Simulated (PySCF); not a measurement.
Input

```
{"job": {"kind": "nmr", "xc": "PBE0", "basis": "pcSseg-1"}, "charge": 0, "multiplicity": 1}
C      4.280356     1.070714     0.976979
C      3.342529     0.696848     0.318239
B      2.178133     0.203287    -0.501387
C      0.906268    -0.308497     0.216722
C      0.005577    -1.282497    -0.549015
C     -1.316068    -1.555812     0.175987
Si    -2.112137     0.120543     0.631272
N     -3.137893     0.574241    -0.684530
Si    -0.127497     1.299507     0.571634
H      5.099697     1.399688     1.549429
H      2.237991     0.255001    -1.673677
H      1.116694    -0.727484     1.206662
H      0.542016    -2.226052    -0.696432
H     -0.207408    -0.875134    -1.540900
H     -1.954258    -2.180708    -0.449428
H     -1.112393    -2.127819     1.083373
H     -2.822516    -0.000020     1.923469
H     -3.507955     1.510278    -0.711271
H     -3.841247    -0.074183    -1.003328
H      0.042506     2.309441    -0.485169
H      0.378684     1.935601     1.795602
```

Run with:

```sh
OMP_NUM_THREADS=1 python probes_run.py task.json out
```

Geometry: GFN2-xTB.

The calculation used PBE0/pcSseg-1, SCF density, gas phase, non-relativistic in PySCF 2.14.0.

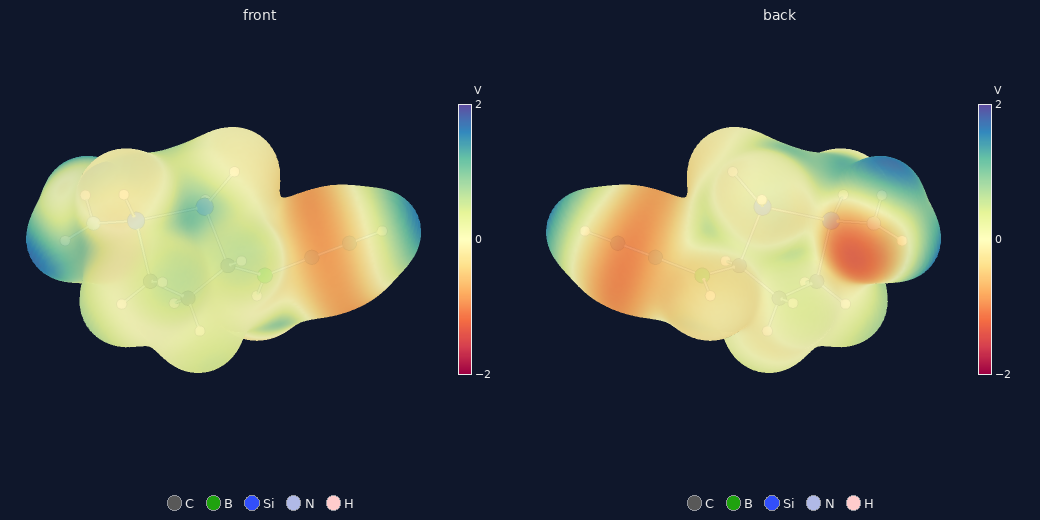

C₅H₁₂BNSi₂. The molecular electrostatic potential painted on the density surface at 0.002 e/bohr³, seen from the front and from behind; red is negative and blue positive.

Q: Where is the surface potential most negative and most positive?

A: The most negative region (about −1.2 V) lies over N8, the most positive (about +1.7 V) over H18 and H19. N8 is a likely acceptor of a hydrogen bond.

Q: How polar is the molecule by this calculation?

A: Its dipole moment is 2.00 D.

Timing: the PBE0/pcSseg-1 NMR shielding run behind this (21 atoms in its input) took 1.9 min of wall time on one thread of Arm Neoverse N1, with a peak memory of 1.1 GiB. The host was shared with other jobs, which can slow a run.
